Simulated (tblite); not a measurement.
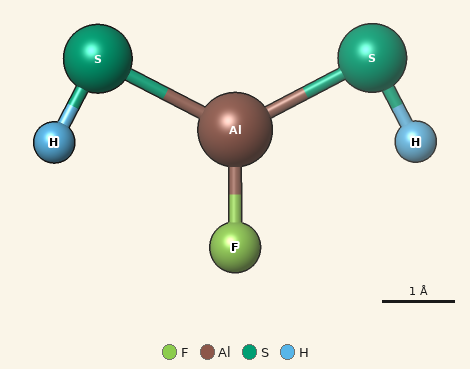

*The structure as given in the input (ball-and-stick view, seen on its broad side). Sticks mark near contacts.*

Bond lengths as drawn: Al–F 1.65 Å, Al–S 2.19 Å and H–S 1.33 Å.

# AlH$_{2}$S$_{2}$F (charge +1): energy and gradient calculation

- system: AlH$_{2}$S$_{2}$F, charge +1, multiplicity 2
- method: GFN2-xTB, U-SCC (tblite 0.8.0)

The geometry is that of the parent species in another charge or spin state. The geometry comes from this level: GFN2-xTB.

## The input (run.py)
```python
import json
import numpy as np
from ase import Atoms
from ase.units import Bohr
from tblite.ase import TBLite
from ase.units import Debye

system = Atoms(["F", "Al", "S", "S", "H", "H"], positions=Bohr * np.array([
    [-1.400400, -2.734963, -0.594716],
    [0.000529, -0.001833, -0.006538],
    [4.129052, 0.030670, 0.099154],
    [-2.428411, 3.282983, 0.605166],
    [4.173857, -2.422308, -0.459014],
    [-4.474626, 1.845469, 0.355949],
]))
start = system.get_positions()

system.calc = TBLite(
    method="GFN2-xTB",
    charge=1,
    multiplicity=2,
    accuracy=0.1,
    spin_polarization=1.0,
    verbosity=0,
)
print(f"Potential energy: {system.get_potential_energy():.6f} eV")
print(f"Dipole: {np.linalg.norm(system.get_dipole_moment()) / Debye:.4f} D")
for a, q in zip(system, system.get_charges()):
    print(f"{a.symbol}{a.index + 1} {q:+.4f}")
print("Forces (eV/angstrom):")
for a, F in zip(system, system.get_forces()):
    print(f"{a.symbol:<2} {F[0]:11.6f} {F[1]:11.6f} {F[2]:11.6f}")
json.dump(dict(energy=system.get_potential_energy(), forces=system.get_forces().tolist(), dipole=system.get_dipole_moment().tolist(), charges=system.get_charges().tolist(),
               symbols=system.get_chemical_symbols(), start=start.tolist(), final=system.positions.tolist()), open("results.json", "w"))
```

Hardware: 1 thread of Intel Xeon @ 2.70GHz, 189 GiB of memory available, shared host.

Launch command:
```bash
python run.py
```

## What the program printed
```
Potential energy: -352.451699 eV
Dipole: 2.1805 D
F1 -0.2204
Al2 +0.4569
S3 +0.1366
S4 +0.1359
H5 +0.2453
H6 +0.2456
Forces (eV/angstrom):
F     0.295615    0.576765    0.124455
Al   -0.477826   -0.917275   -0.193484
S     0.578607    0.285988    0.078014
S    -0.080489    0.647368    0.117825
H     0.037225   -0.375713   -0.085084
H    -0.353132   -0.217133   -0.041727
```

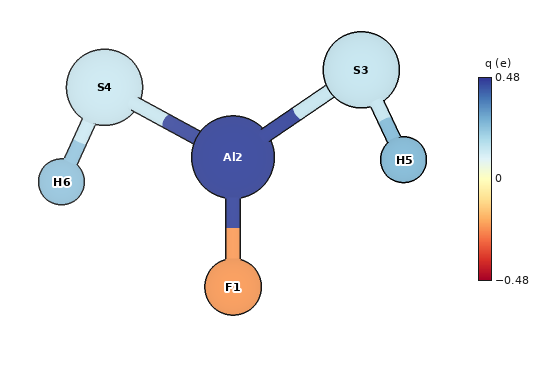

*Mulliken charges, as the colour of each atom (ball-and-stick view, seen at a tilt; atoms are numbered from 1 in the order of the input).*

By element: F −0.22, Al +0.46, S +0.14 and H +0.25 e.

## Results in brief

| quantity | value |
| --- | --- |
| outcome | converged |
| total energy | −12.952361 hartree |
| largest force | 1.052 eV/Å |
| peak memory | 0.067 GiB |

The tblite run behind this (6 atoms in its input) took 0.27 s on one thread of Intel Xeon at 2.7 GHz. The machine was shared with other jobs, which can slow a run.
